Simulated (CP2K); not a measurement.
# The C K edge of cis-1,2-difluoroethylene in the gas phase

Cis-1,2-difluoroethylene (C₂H₂F₂) as a free molecule: its C 1s excitations, computed by linear-response time-dependent DFT in CP2K (PBE with 45 % exact exchange, aug-cc-pVTZ basis) at a relaxed geometry; the core level is corrected by the GW2X method. Each line is drawn as a Gaussian of 0.6 eV full width. The dashed line marks the ionisation threshold.

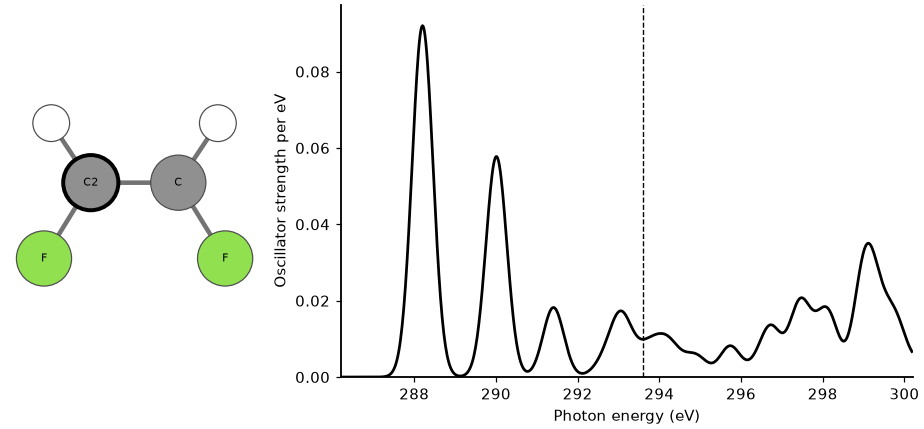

The first maximum lies at 288.2 eV, 5.4 eV below the threshold at 293.6 eV. C2 stands for two atoms with the same bonds; the curves are for one atom. C 1s lines computed in this way lie anywhere from about right to 2.5 eV too high, depending on the molecule; vibrations are left out. Lines above the threshold stand for a continuum and depend on the basis set.

Run time: 33 s on 2 threads of Arm Neoverse V1, shared host (CP2K, core-level spectrum, PBEh(45%), all-electron, C2H2F2, 6 atoms, basis aug-cc-pVTZ).
